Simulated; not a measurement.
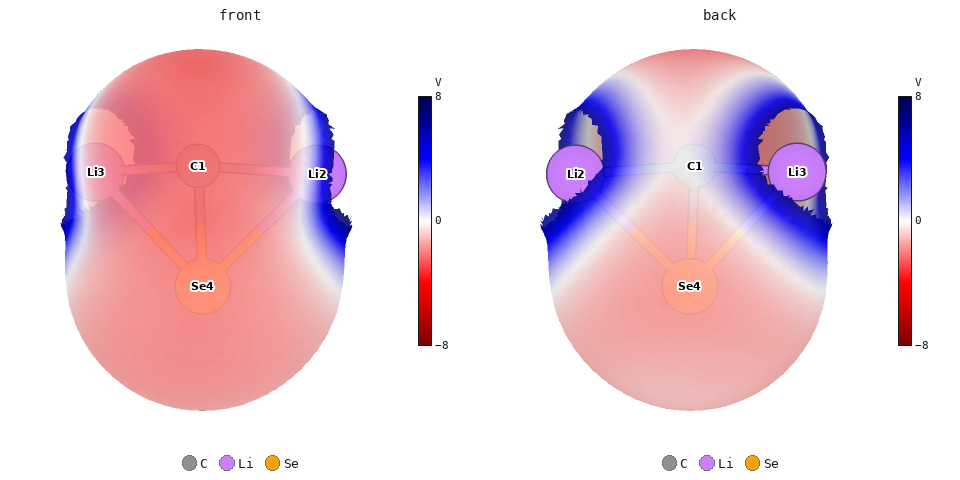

*CLi2Se (triplet). The electrostatic potential painted on the density surface at 0.004 e/bohr³, seen from the front and from behind; the colour scale runs from red (negative) to blue (positive).*

Geometry: PBE0-D3(BJ)/def2-SVP.

These are results of an electronic-structure code, isolated molecule in a Gaussian basis; Kohn-Sham density functional theory, functional PBE0, not measurements.

### Describe the electrostatic potential map.

The most negative region (about −2.4 V, or −55 kcal/mol for a unit charge) lies over C1, the most positive (about +6.4 V, or +148 kcal/mol for a unit charge) over Li2 and Li3.

### How polar is the molecule by this calculation?

Its dipole moment is 4.93 D.

Run time: the run behind this (4 atoms in its input) took 7.8 s (wall time) on one thread of Arm Neoverse V2. The host was shared with other jobs. The program was a development build.
